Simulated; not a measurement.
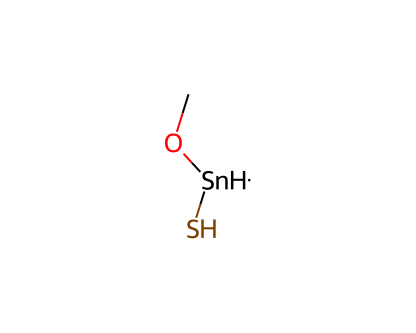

(Drawn from a calculation with the program.)

Skeletal drawing of a molecule. The species is neutral and a spin doublet.

### Give its SMILES.

C[O][SnH][SH]

### Give the formula, hydrogens included.

CH5OSSn.

### An optimisation with PBE0-D4/def2-TZVP gave a structure of which point group?

C1. Other conformers may differ.

The PBE0-D4/def2-TZVP relaxation behind this (9 atoms in its input) took 48 s on one NVIDIA H100 GPU, with 2 threads of AMD EPYC 7R13. The host and GPU were shared, and the program was a development build.
